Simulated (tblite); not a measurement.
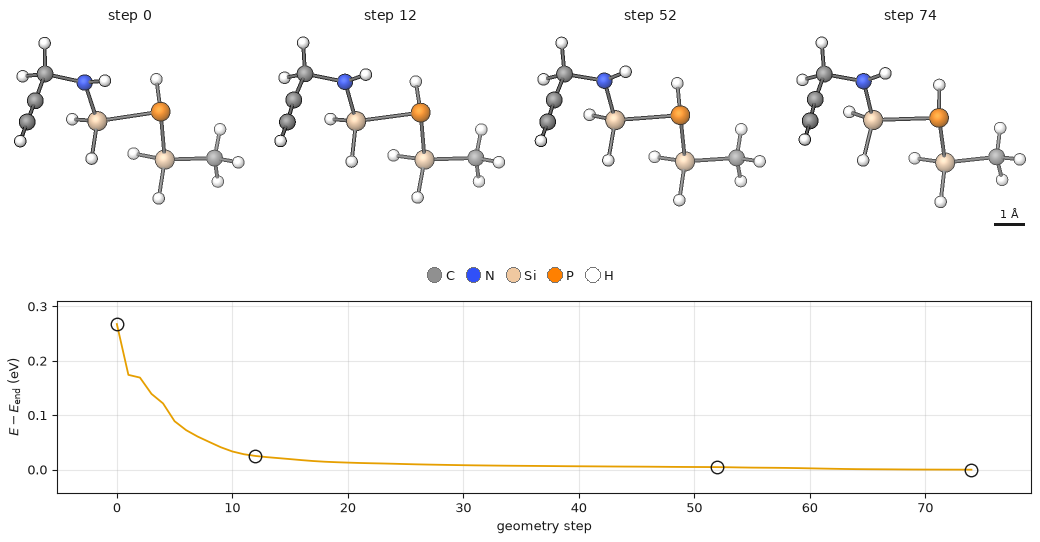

Frames of a relaxation of C$_{4}$H$_{12}$NPSi$_{2}$, marked on the history of the run. A ball-and-stick model, seen from a free direction.

All numbers below come from tblite, GFN2-xTB geometry optimisation, gas phase. 

What happens along the run?

Over 74 geometry steps the energy falls by 0.268 eV. The largest move after the best rigid fit is that of an H atom, 0.44 Å. Largest moves by element: H 0.44 Å, P 0.24 Å, Si 0.15 Å, C 0.13 Å, N 0.07 Å. Near-neighbour distances that change, for instance: C–Si 1.841 → 1.900 Å, P–Si 2.189 → 2.229 Å, N–Si 1.685 → 1.715 Å, H–P 1.402 → 1.377 Å. Among the angles between lasting bonds that change: Si–N–H 108.4° → 117.6°, N–Si–H 108.6° → 117.2°, C–N–Si 126.9° → 122.1°. The run took 1.3 s on 1 thread of Arm Neoverse N1, on a shared host. From step 0 to 12: an H atom moves most (0.21 Å), energy −0.242 eV. From step 12 to 52: an H atom moves most (0.15 Å), energy −0.021 eV. From step 52 to 74: an H atom moves most (0.24 Å), energy −0.005 eV.

| step | E − E(0), eV |
| --- | --- |
| 0 | 0.0000 |
| 1 | -0.0934 |
| 2 | -0.0984 |
| 3 | -0.1284 |
| 4 | -0.1458 |
| 5 | -0.1786 |
| 6 | -0.1950 |
| 7 | -0.2068 |
| 8 | -0.2167 |
| 9 | -0.2264 |
| 10 | -0.2341 |
| 13 | -0.2446 |
| 17 | -0.2517 |
| 20 | -0.2546 |
| 23 | -0.2562 |
| 27 | -0.2583 |
| 30 | -0.2594 |
| 34 | -0.2604 |
| 37 | -0.2609 |
| 40 | -0.2614 |
| 44 | -0.2619 |
| 47 | -0.2623 |
| 50 | -0.2627 |
| 54 | -0.2635 |
| 57 | -0.2642 |
| 61 | -0.2656 |
| 64 | -0.2666 |
| 67 | -0.2671 |
| 71 | -0.2675 |
| 74 | -0.2676 |
